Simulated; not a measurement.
## Atomic calculation for Mt

- system: a free Mt atom in the configuration [Xe] 4f14 5d10 5f14 6s2 6p5.75 6d7 6f0.25 7s2 (open shells shared over both j by 2j + 1).
- method: Dirac Kohn-Sham, LDA (Slater exchange, Perdew-Wang correlation), spin-unpolarised, spherical densities, point nucleus (the in-house radial solver)

## Summary

- outcome: converged
- total energy: −44045.5966 hartree
- kinetic energy: 62175.4639 hartree
- electron–nucleus energy: −121404.1288 hartree
- Hartree energy: 15828.3649 hartree
- exchange–correlation energy: −645.296531 hartree
- radius at density 0.001 e/bohr³: 4.45 bohr
- SCF iterations: 20
- hardware: 1 CPU thread, shared host

## The input
```
Z 109
configuration [Hg] 5f14 6p5.75 6d7 7s2 6f0.25 7p0 7d0
relativity Dirac
functional lda,pw
spin unpolarised
j_filling average
nucleus point
c 137.035999084
```

Energies in input and log are in hartree, lengths in bohr.

The run was one of a batch that the task file lists, launched with:
```bash
python <driver script> task.json out
```

## Output
```
1s1/2   1   2.0000       -6571.09220597
2s1/2   1   2.0000       -1317.60589759
2p1/2   1   2.0000       -1275.44641905
2p3/2   1   4.0000        -932.67859885
3s1/2   1   2.0000        -349.91501278
3p1/2   1   2.0000        -331.16938477
3p3/2   1   4.0000        -248.77398283
3d3/2   1   4.0000        -221.95474835
3d5/2   1   6.0000        -207.45791068
4s1/2   1   2.0000         -98.19610546
4p1/2   1   2.0000         -89.44587064
4p3/2   1   4.0000         -66.22733272
4d3/2   1   4.0000         -53.30933321
4d5/2   1   6.0000         -49.47192016
4f5/2   1   6.0000         -32.47193477
4f7/2   1   8.0000         -31.35602977
5s1/2   1   2.0000         -24.69398775
5p1/2   1   2.0000         -20.91517556
5p3/2   1   4.0000         -14.39285898
5d3/2   1   4.0000          -9.09481247
5d5/2   1   6.0000          -8.16356399
5f5/2   1   6.0000          -2.01764302
5f7/2   1   8.0000          -1.83652658
6s1/2   1   2.0000          -4.23811299
6p1/2   1   1.9167          -2.95817515
6p3/2   1   3.8333          -1.70960392
6d3/2   1   2.8000          -0.35975535
6d5/2   1   4.2000          -0.27453379
7s1/2   1   2.0000          -0.37912524
6f5/2   1   0.1071          -0.00672242
6f7/2   1   0.1429          -0.00672242
7p1/2   1   0.0000          -0.15633092
7p3/2   1   0.0000          -0.07517098
7d3/2   1   0.0000          -0.00926862
7d5/2   1   0.0000          -0.00926745
Etot -44045.596595567586
Ekin 62175.4638870319
Encl -121404.12883994865
Eh 15828.364888821097
Exc -645.2965314719333
err 3.5918392817928407e-09
it 20
```

## Orbitals

| orbital | occupation | energy (eV) | ⟨r⟩ (bohr) | outer maximum (bohr) |
| --- | --- | --- | --- | --- |
| 1s | 2 | −178808.5 | 0.01027 | 0.00561 |
| 2s | 2 | −35853.9 | 0.04223 | 0.0363 |
| 2p1/2 | 2 | −34706.7 | 0.03316 | 0.0242 |
| 2p3/2 | 4 | −25379.5 | 0.04606 | 0.0357 |
| 3s | 2 | −9521.7 | 0.1117 | 0.104 |
| 3p1/2 | 2 | −9011.6 | 0.1038 | 0.0954 |
| 3p3/2 | 4 | −6769.5 | 0.1268 | 0.118 |
| 3d3/2 | 4 | −6039.7 | 0.1082 | 0.0892 |
| 3d5/2 | 6 | −5645.2 | 0.1145 | 0.0948 |
| 4s | 2 | −2672.1 | 0.2400 | 0.231 |
| 4p1/2 | 2 | −2433.9 | 0.2363 | 0.226 |
| 4p3/2 | 4 | −1802.1 | 0.2788 | 0.267 |
| 4d3/2 | 4 | −1450.6 | 0.2705 | 0.253 |
| 4d5/2 | 6 | −1346.2 | 0.2820 | 0.264 |
| 4f5/2 | 6 | −883.606 | 0.2616 | 0.217 |
| 4f7/2 | 8 | −853.241 | 0.2670 | 0.221 |
| 5s | 2 | −671.958 | 0.4775 | 0.462 |
| 5p1/2 | 2 | −569.131 | 0.4877 | 0.469 |
| 5p3/2 | 4 | −391.650 | 0.5732 | 0.548 |
| 5d3/2 | 4 | −247.482 | 0.6109 | 0.569 |
| 5d5/2 | 6 | −222.142 | 0.6374 | 0.592 |
| 6s | 2 | −115.325 | 0.9976 | 0.931 |
| 6p1/2 | 1.917 | −80.496 | 1.078 | 0.986 |
| 5f5/2 | 6 | −54.903 | 0.7677 | 0.650 |
| 5f7/2 | 8 | −49.974 | 0.7873 | 0.663 |
| 6p3/2 | 3.833 | −46.521 | 1.325 | 1.19 |
| 7s | 2 | −10.317 | 2.623 | 2.24 |
| 6d3/2 | 2.8 | −9.789 | 1.852 | 1.48 |
| 6d5/2 | 4.2 | −7.470 | 2.017 | 1.57 |
| 7p1/2 | 0 | −4.254 | 3.384 | 2.75 |
| 7p3/2 | 0 | −2.046 | 4.559 | 3.66 |
| 7d3/2 | 0 | −0.252 | 35.90 | 35.2 |
| 7d5/2 | 0 | −0.252 | 35.91 | 35.2 |
| 6f5/2 | 0.107 | −0.183 | 39.60 | 38.4 |
| 6f7/2 | 0.143 | −0.183 | 39.60 | 38.4 |

## Slater integrals of the outer shells (hartree)

| integral | value |
| --- | --- |
| F0(6f7/2,6f7/2) | 0.0231 |
| F2(6f7/2,6f7/2) | 0.0151 |
| F4(6f7/2,6f7/2) | 0.0109 |
| F6(6f7/2,6f7/2) | 0.0084 |
| F0(6f7/2,6f5/2) | 0.0231 |
| F2(6f7/2,6f5/2) | 0.0151 |
| F4(6f7/2,6f5/2) | 0.0109 |
| F6(6f7/2,6f5/2) | 0.0084 |

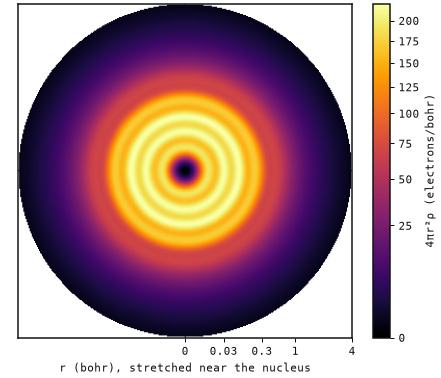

Figure 1. The radial density 4πr²ρ as a disc about the nucleus, with the radius drawn as r to the power 0.3. There are 6 maxima, at r = 0.00593, 0.0321, 0.0929, 0.220, 0.507 and 38.4 bohr, parted by minima at 0.0140, 0.0566, 0.160 and 0.439 bohr, inside which lie 2.2, 10.6, 30.3 and 63.7 electrons. The outermost maximum is faint. The configuration has 7 principal shells, so not every shell has a maximum of its own.

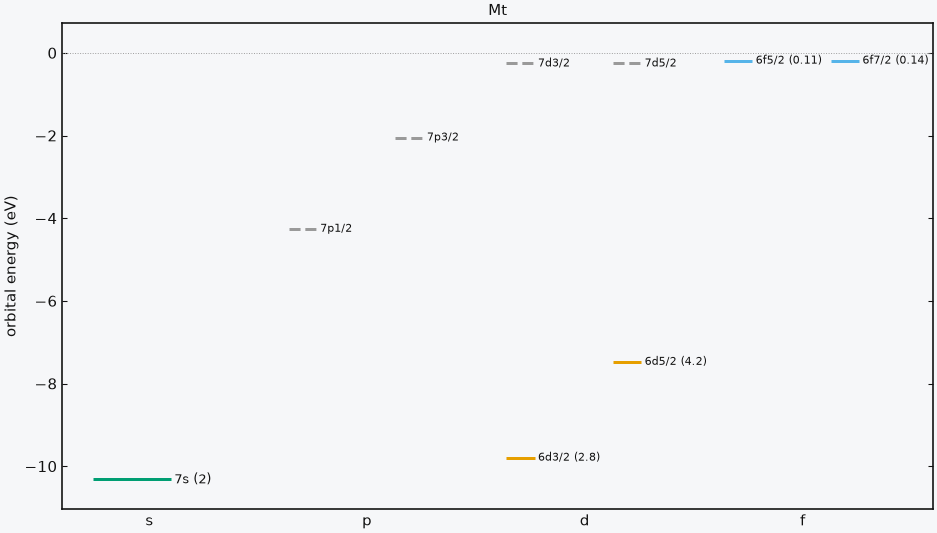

Figure 2. The outer levels are drawn by angular momentum (occupations in brackets, the lower j at the left of each column, empty levels dashed). The highest occupied level is 6f7/2 at −0.183 eV. The highest 4 occupied levels, from the top down, are 6f7/2 (−0.183 eV), 6f5/2 (−0.183 eV), 6d5/2 (−7.47 eV), 6d3/2 (−9.79 eV). The lowest empty level drawn is 7p1/2 at −4.25 eV, below the highest occupied one, so this filling isn't the aufbau one. Spin-orbit splittings: 6f 1.84×10⁻⁸ eV, 7d 3.19×10⁻⁵ eV, 7p 2.21 eV, 6d 2.32 eV. The order isn't aufbau: the empty 7p1/2, 7p3/2 and 7d3/2 levels lie under the highest occupied one.

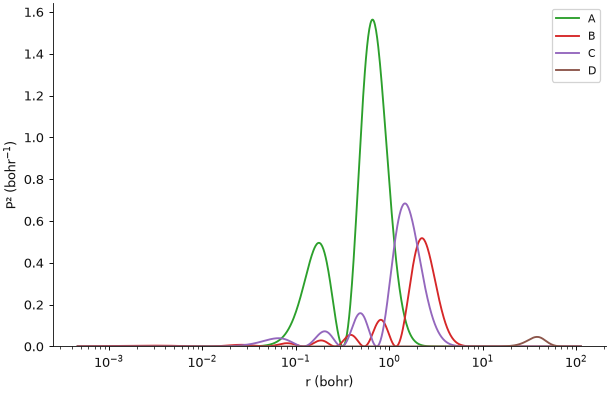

Figure 3. The radial probability densities P² (large components) of 7s, 6d3/2, 6f5/2 and 5f7/2. A is 5f7/2; B is 7s; C is 6d3/2; D is 6f5/2. 5f7/2: outer maximum at 0.663 bohr, ⟨r⟩ = 0.787 bohr, 1 node, eigenvalue −50.0 eV; 6d3/2: outer maximum at 1.48 bohr, ⟨r⟩ = 1.85 bohr, 3 nodes, eigenvalue −9.79 eV; 7s: outer maximum at 2.24 bohr, ⟨r⟩ = 2.62 bohr, 6 nodes, eigenvalue −10.3 eV; 6f5/2: outer maximum at 38.4 bohr, ⟨r⟩ = 39.6 bohr, 2 nodes, eigenvalue −0.183 eV.

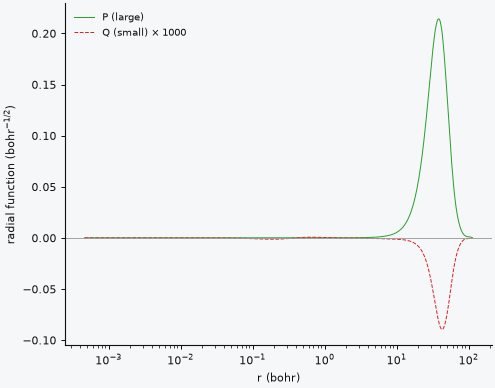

Figure 4. The large and small radial components of one occupied spinor. It is 6f7/2. The spinor has κ = −4: the large component has l = 3 and 2 radial nodes (r = 0.315 and 1.09 bohr), the small one has l = 4. The small component carries 1.6×10⁻⁵ % of the norm; ⟨r⟩ = 39.6 bohr and the eigenvalue is −0.183 eV. The nodes of P give n − l − 1 and its extent picks the shell; Q has as many nodes as P for κ < 0 and one more for κ > 0.

Time and hardware: the run behind this took 0.46 s of wall time on one thread (processor not recorded).
